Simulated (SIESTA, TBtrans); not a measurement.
## Transport through 5 atomic layers of ZnSe(001), Se-terminated, between Ag(100) leads (relaxed at zero bias, lead layers held)

Which level of theory is enough for the transmission of 5 atomic layers of ZnSe(001), Se-terminated, between Ag(100) leads (relaxed at zero bias, lead layers held)? The current runs along the third cell vector; the first and last atoms are layers of the leads.

Method: PBE, numerical atomic orbitals (DZP), PseudoDojo norm-conserving files converted to PSML; other levels are named step by step, in the first sound run; inputs show where later runs differ, in SIESTA 5.4.2 and TBtrans 5.4.2.

## 1. The starting structure

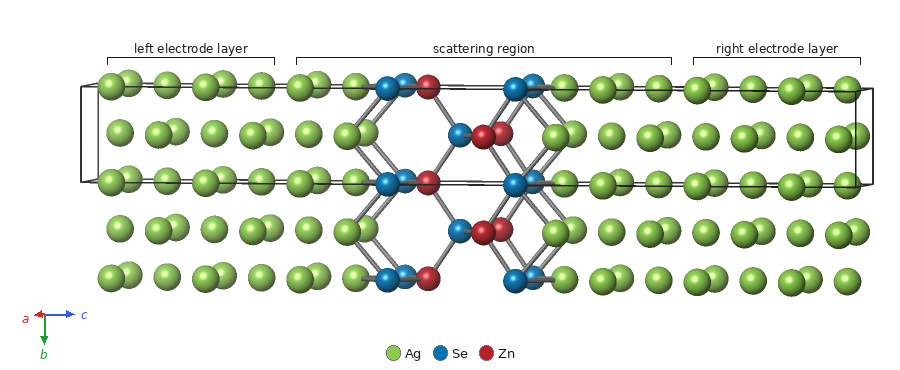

The starting structure, seen from the side, with the c axis across the page (silver green, selenium blue, zinc red). 1×2×1 cells are drawn. Some periodic images of atoms are drawn too.

The cell holds 31 atoms: 26 Ag, 3 Se and 2 Zn. Its edges and angles: a = 4.150 Å, b = 4.150 Å, c = 34.072 Å, α = 90.0°, β = 90.0°, γ = 90.0°. Regions: left electrode layer, 8 atoms (8 Ag); scattering region, 15 atoms (10 Ag, 3 Se and 2 Zn); right electrode layer, 8 atoms (8 Ag). The structure's axis is c.

## 2. Relaxation with the leads held

The cell was put together by a script, and a conductance hangs on how the channel binds, so the channel relaxes first, in a cell of fixed length. The input lists the atoms that are held; the electrode layers are among them, since they must match the electrode run.

RELAX.fdf

```
SystemLabel RELAX
NumberOfAtoms 31
NumberOfSpecies 3
%block ChemicalSpeciesLabel
  1 47 Ag
  2 34 Se
  3 30 Zn
%endblock ChemicalSpeciesLabel
LatticeConstant 1.0 Ang
%block LatticeVectors
  4.150000 0.000000 0.000000
  0.000000 4.150000 0.000000
  0.000000 0.000000 34.072025
%endblock LatticeVectors
AtomicCoordinatesFormat Ang
%block AtomicCoordinatesAndAtomicSpecies
  0.000000 0.000000 1.037500 1
  2.075000 2.075000 1.037500 1
  2.075000 0.000000 3.112500 1
  0.000000 2.075000 3.112500 1
  0.000000 0.000000 5.187500 1
  2.075000 2.075000 5.187500 1
  2.075000 0.000000 7.262500 1
  0.000000 2.075000 7.262500 1
  0.000000 0.000000 9.337500 1
  2.075000 2.075000 9.337500 1
  2.075000 0.000000 11.412500 1
  0.000000 2.075000 11.412500 1
  0.000000 0.000000 13.186556 2
  2.075000 0.000000 14.592534 3
  2.075000 2.075000 15.998512 2
  0.000000 2.075000 17.404490 3
  0.000000 0.000000 18.810468 2
  2.075000 0.000000 20.584525 1
  0.000000 2.075000 20.584525 1
  0.000000 0.000000 22.659525 1
  2.075000 2.075000 22.659525 1
  2.075000 0.000000 24.734525 1
  0.000000 2.075000 24.734525 1
  0.000000 0.000000 26.809525 1
  2.075000 2.075000 26.809525 1
  2.075000 0.000000 28.884525 1
  0.000000 2.075000 28.884525 1
  0.000000 0.000000 30.959525 1
  2.075000 2.075000 30.959525 1
  2.075000 0.000000 33.034525 1
  0.000000 2.075000 33.034525 1
%endblock AtomicCoordinatesAndAtomicSpecies
XC.Functional GGA
XC.Authors PBE
PAO.BasisSize DZP
PAO.EnergyShift 0.01 Ry
PAO.SplitNorm 0.15
Mesh.Cutoff 200 Ry
ElectronicTemperature 1200 K
Spin non-polarized
MaxSCFIterations 100
SCF.MustConverge false
SCF.DM.Tolerance 0.001
SCF.H.Tolerance 0.01 eV
SCF.Mixer.Method Pulay
SCF.Mixer.Weight 0.1
SCF.Mixer.History 8
WriteMullikenPop 1
%block kgrid.MonkhorstPack
  3 0 0 0.0
  0 3 0 0.0
  0 0 1 0.0
%endblock kgrid.MonkhorstPack
MD.TypeOfRun Broyden
MD.Steps 14
MD.MaxForceTol 0.1 eV/Ang
MD.MaxDispl 0.15 Ang
Geometry.Must.Converge false
WriteForces true
WriteMDXmol true
%block Geometry.Constraints
  atom [1 -- 8]
  atom [24 -- 31]
%endblock Geometry.Constraints
```

Run with:

```bash
OMP_NUM_THREADS=1 mpirun -n 4 siesta RELAX.fdf > relax.out
```

What it wrote:

```text
[set-up: chosen lines alone; mixer, timer, moment and ruler lines and repeats of a warning are left out throughout]
                           *  WELCOME TO SIESTA  *
reinit: Reading from file RELAX.fdf
reinit: System Label: RELAX
Semicore shell(s) with  8 electrons included in the valence for Ag
Semicore shell(s) with 10 electrons included in the valence for Se
Semicore shell(s) with  8 electrons included in the valence for Zn
%block PAO.Basis                 # Define Basis set
# WARNING: This information might be incomplete!
Ag                    5                    # Species label, number of l-shells
 n=4   0   1                         # n, l, Nzeta
   2.481
   1.000
 n=5   0   2                         # n, l, Nzeta
   6.899      5.057
   1.000      1.000
 n=4   1   1                         # n, l, Nzeta
   2.799
   1.000
 n=5   1   1                         # n, l, Nzeta
   6.899
   1.000
 n=4   2   2                         # n, l, Nzeta
   4.369      2.859
   1.000      1.000
Se                    4                    # Species label, number of l-shells
 n=4   0   2                         # n, l, Nzeta
   4.566      3.195
   1.000      1.000
 n=4   1   2                         # n, l, Nzeta
   5.831      4.139
   1.000      1.000
 n=3   2   1                         # n, l, Nzeta
   2.360
   1.000
 n=4   2   1                         # n, l, Nzeta
   5.831
   1.000
Zn                    5                    # Species label, number of l-shells
 n=3   0   1                         # n, l, Nzeta
   2.063
   1.000
 n=4   0   2                         # n, l, Nzeta
   5.524      3.917
   1.000      1.000
 n=3   1   1                         # n, l, Nzeta
   2.281
   1.000
 n=4   1   1                         # n, l, Nzeta
   5.524
   1.000
 n=3   2   2                         # n, l, Nzeta
   3.525      2.132
   1.000      1.000
%endblock PAO.Basis
siesta: System type = bulk
initatomlists: Number of atoms, orbitals, and projectors:     31   586   558
redata: Spin configuration                          = none
redata: Mesh Cutoff                                 =   200.0000 Ry
redata: Max. number of SCF Iter                     =      100
Total number of electrons:   582.000000
siesta: k-grid: Number of k-points = 5
  [ 1 -- 8 ]
  [ 24 -- 31 ]
                        Begin Broyden opt. move =      0
Attempting to read DM from file... Failed...
InitMesh: MESH = 36 x 36 x 300 = 388800
InitMesh: Mesh cutoff (required, used) =   200.000   207.975 Ry
[...]
iscf     Eharris(eV)        E_KS(eV)     FreeEng(eV)     dDmax    Ef(eV) dHmax(eV)
   scf:    1  -130400.409951  -130745.821287  -130746.643183  1.519462 -0.172674 37.097261
   scf:    2  -130829.091864  -130813.346805  -130813.825144  0.417837 -0.879191 36.760830
   scf:    3  -130702.457506  -130815.649117  -130816.180535  0.103823 -0.829463 47.946935
   scf:    4  -130932.332354  -130887.594496  -130888.079911  0.363517 -1.607091 18.278139
   scf:    5  -130896.470069  -130902.060850  -130902.532529  0.214014 -1.856546 15.827580
   scf:    6  -130908.861549  -130907.030031  -130907.491525  0.119056 -2.014082 13.418917
   scf:    7  -130906.687447  -130907.641609  -130908.101959  0.015586 -2.020710 12.270431
   scf:    8  -130911.041519  -130909.854183  -130910.312593  0.046477 -2.045784  5.178434
   scf:    9  -130910.285473  -130910.245967  -130910.705926  0.047797 -2.065286  0.758738
   scf:   10  -130910.254918  -130910.260240  -130910.723187  0.022535 -2.097174  0.666860
   scf:   11  -130910.264845  -130910.267019  -130910.730413  0.002864 -2.105608  0.295305
   scf:   12  -130910.269467  -130910.268924  -130910.732890  0.004745 -2.114211  0.279091
[... 77 or more further cycles, with the geometry moves between them ...]
   scf:   10  -130910.389622  -130910.389557  -130910.857478  0.000281 -2.180567  0.037491
   scf:   11  -130910.389711  -130910.389663  -130910.857543  0.000435 -2.180050  0.005668
SCF Convergence by DM+H criterion
max |DM_out - DM_in|         :     0.0004349080
max |H_out - H_in|      (eV) :     0.0056676668
SCF cycle converged after 11 iterations
[...]
siesta: E_KS(eV) =          -130910.3897
[...]
Max    0.253477    constrained
[...]
Begin Broyden opt. move =      7
[...]
InitMesh: MESH = 36 x 36 x 300 = 388800
InitMesh: Mesh cutoff (required, used) =   200.000   207.975 Ry
[...]
iscf     Eharris(eV)        E_KS(eV)     FreeEng(eV)     dDmax    Ef(eV) dHmax(eV)
   scf:    1  -130909.116052  -130909.971643  -130910.434945  0.018586 -2.186550  4.049620
   scf:    2  -122418.103321  -128089.639585  -128090.502969  1.495192 -1.466914347.923458
   scf:    3  -130970.178944  -130909.929968  -130910.399523  1.491124 -2.177408  4.631445
   scf:    4  -130910.158695  -130910.289920  -130910.757446  0.005705 -2.182715  2.244766
   scf:    5  -130910.412828  -130910.362276  -130910.829944  0.001834 -2.181553  1.239210
   scf:    6  -130910.385682  -130910.397593  -130910.864498  0.002354 -2.181161  0.223740
   scf:    7  -130910.398644  -130910.398644  -130910.865411  0.000638 -2.181753  0.151859
   scf:    8  -130910.397031  -130910.398326  -130910.864902  0.000909 -2.181866  0.266847
   scf:    9  -130910.399884  -130910.399936  -130910.866455  0.000671 -2.182422  0.018968
   scf:   10  -130910.400048  -130910.399999  -130910.866481  0.000272 -2.182429  0.005007
SCF Convergence by DM+H criterion
max |DM_out - DM_in|         :     0.0002724096
max |H_out - H_in|      (eV) :     0.0050068764
SCF cycle converged after 10 iterations
[...]
siesta: E_KS(eV) =          -130910.4000
[...]
Max    0.094940    constrained
[...]
outcoor: Relaxed atomic coordinates (Ang):
[...]
siesta: Final energy (eV):
siesta:  Band Struct. =  -19090.716985
siesta:       Kinetic =   48953.200054
siesta:       Hartree =   51201.154728
siesta:         Edftu =       0.000000
siesta:       Eso     =       0.000000
siesta:    Ext. field =       0.000000
siesta:         Exch. =  -18521.537817
siesta:         Corr. =   -1061.891597
siesta:     Bulk bias =       0.000000
siesta:   Exch.-corr. =  -19583.429414
siesta:  Ion-electron = -153964.905399
siesta:       Ion-ion =  -57516.419968
siesta:       Ekinion =       0.000000
siesta: D3 dispersion =       0.000000
siesta:         Total = -130910.399999
siesta:         Fermi =      -2.182429
siesta: Atomic forces (eV/Ang):
siesta:      1   -0.000000    0.000000    0.020218
siesta:      2    0.000000   -0.000000   -0.004564
siesta:      3   -0.000000   -0.000000    0.020808
siesta:      4   -0.000000    0.000000    0.019471
siesta:      5    0.000000    0.000000    0.011854
siesta:      6   -0.000000   -0.000000   -0.040481
siesta:      7   -0.000000    0.000000   -0.109468
siesta:      8   -0.000000   -0.000000   -0.112423
siesta:      9    0.000001    0.000001   -0.025798
siesta:     10    0.000000   -0.000000   -0.025813
siesta:     11   -0.000001   -0.000000   -0.013813
siesta:     12    0.000000    0.000001   -0.015593
siesta:     13   -0.000001   -0.000001   -0.006522
siesta:     14   -0.000000   -0.000001   -0.056501
siesta:     15   -0.000000    0.000001   -0.022796
siesta:     16    0.000000   -0.000002    0.094940
siesta:     17   -0.000001    0.000002   -0.005000
siesta:     18   -0.000001    0.000001    0.017086
siesta:     19   -0.000001   -0.000001    0.010131
siesta:     20    0.000000   -0.000000    0.029330
siesta:     21   -0.000000    0.000000    0.032603
siesta:     22    0.000000    0.000000    0.045530
siesta:     23    0.000000    0.000000    0.034217
siesta:     24   -0.000000   -0.000000    0.028631
siesta:     25   -0.000000   -0.000000    0.080430
siesta:     26    0.000000   -0.000000   -0.016688
siesta:     27    0.000000    0.000000   -0.018308
siesta:     28    0.000000    0.000000   -0.014800
siesta:     29   -0.000000   -0.000000    0.010237
siesta:     30   -0.000000    0.000000   -0.004143
siesta:     31    0.000000   -0.000000   -0.008501
siesta: ----------------------------------------
siesta:    Tot   -0.000002    0.000001   -0.045727
[...]
WARNING: BASIS_ENTHALPY and BASIS_HARRIS_ENTHALPY files are deprecated. They will be removed in future releases.
[...]
Mulliken Atomic Populations:
Atom #   charge [q] valence [e]  Species
     1     0.000483   18.999517  Ag
     2    -0.000847   19.000847  Ag
     3    -0.000096   19.000096  Ag
     4    -0.000471   19.000471  Ag
     5     0.002822   18.997178  Ag
     6     0.003486   18.996514  Ag
     7    -0.002067   19.002067  Ag
     8    -0.009288   19.009288  Ag
     9    -0.016170   19.016170  Ag
    10    -0.042088   19.042088  Ag
    11    -0.041016   19.041016  Ag
    12     0.107087   18.892913  Ag
    13    -0.290590   16.290590  Se
    14     0.526616   19.473384  Zn
    15    -0.477858   16.477858  Se
    16     0.526208   19.473792  Zn
    17    -0.289360   16.289360  Se
    18     0.105682   18.894318  Ag
    19    -0.039663   19.039663  Ag
    20    -0.014282   19.014282  Ag
    21    -0.040602   19.040602  Ag
    22    -0.009684   19.009684  Ag
    23    -0.002306   19.002306  Ag
    24     0.001009   18.998991  Ag
    25     0.001664   18.998336  Ag
    26     0.000339   18.999661  Ag
    27     0.000791   18.999209  Ag
    28     0.000639   18.999361  Ag
    29    -0.000667   19.000667  Ag
    30     0.000114   18.999886  Ag
    31     0.000115   18.999885  Ag
--------------------
 Total     0.000000
[...]
Job completed
Job completed
```

The job ended after 4.1 min (4 MPI ranks of Arm Neoverse V1, shared host; peak memory 0.98 GiB).

Step by step:

```csv
step,energy less that of the first step (eV)
1,0.0000
2,-0.0303
3,-0.0992
4,-0.1071
5,-0.1251
6,-0.1257
7,-0.1193
```

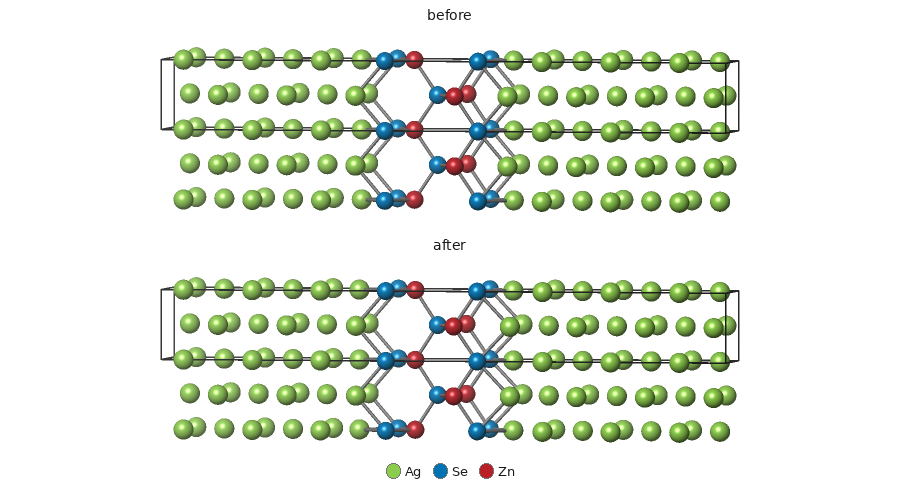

Before and after, at one scale.

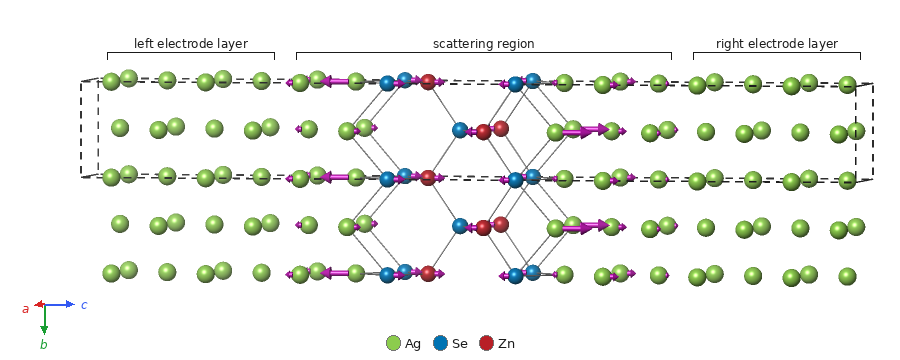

Displacements in the relaxation, exaggerated; the longest in the cell stands for 0.15 Å. 1×2×1 cells are drawn. Some periodic images of atoms are drawn too.

The atoms that moved most (Å):

```
atom     dx     dy      dz  length
Ag19  0.000  0.000   0.146   0.146
Ag11  0.000  0.000  -0.143   0.143
Zn16  0.000  0.000  -0.061   0.061
Se13  0.000  0.000   0.056   0.056
Se17  0.000  0.000  -0.053   0.053
Zn14  0.000  0.000   0.052   0.052
Ag20  0.000  0.000   0.043   0.043
Ag21  0.000  0.000   0.039   0.039
```

Final coordinates:

```xyz
31
Lattice="4.1500 0.0000 0.0000 0.0000 4.1500 0.0000 0.0000 0.0000 34.0720" Properties=species:S:1:pos:R:3 pbc="T T T"
Ag    0.0000    0.0000    1.0375
Ag    2.0750    2.0750    1.0375
Ag    2.0750    0.0000    3.1125
Ag    0.0000    2.0750    3.1125
Ag    0.0000    0.0000    5.1875
Ag    2.0750    2.0750    5.1875
Ag    2.0750    0.0000    7.2625
Ag    0.0000    2.0750    7.2625
Ag    0.0000    0.0000    9.3000
Ag    2.0750    2.0750    9.3042
Ag    2.0750    0.0000   11.2696
Ag    0.0000    2.0750   11.4435
Se    0.0000    0.0000   13.2422
Zn    2.0750    0.0000   14.6442
Se    2.0750    2.0750   15.9969
Zn    0.0000    2.0750   17.3435
Se    0.0000    0.0000   18.7576
Ag    2.0750    0.0000   20.5567
Ag    0.0000    2.0750   20.7302
Ag    0.0000    0.0000   22.7023
Ag    2.0750    2.0750   22.6987
Ag    2.0750    0.0000   24.7510
Ag    0.0000    2.0750   24.7524
Ag    0.0000    0.0000   26.8095
Ag    2.0750    2.0750   26.8095
Ag    2.0750    0.0000   28.8845
Ag    0.0000    2.0750   28.8845
Ag    0.0000    0.0000   30.9595
Ag    2.0750    2.0750   30.9595
Ag    2.0750    0.0000   33.0345
Ag    0.0000    2.0750   33.0345
```

This step gave:

* free energy: -130910.8665 eV
* Fermi energy: -2.182 eV
* orbitals: 586
* largest force component on a free atom: 0.09494 eV/Å
* geometry steps: 8

The path lists 7 of the run's 8 geometries; the energy of the last one is missing from the table. From the first geometry to the last the energy changes by -0.130 eV.

(Continued in part 2 of 3.)

[Logs are printed without paths, hosts, clocks, repeated set-up lines and the standing remarks that a program may print on its own settings, such as how far it seeks lower states.]

[Hosts, paths, dates, database ids (printed as entryN), source tags and the programs' standing remarks are cut or masked in the printed files.]

[The hand estimate by Mott's formula is printed only where it lies within 25 % of the full integral.]
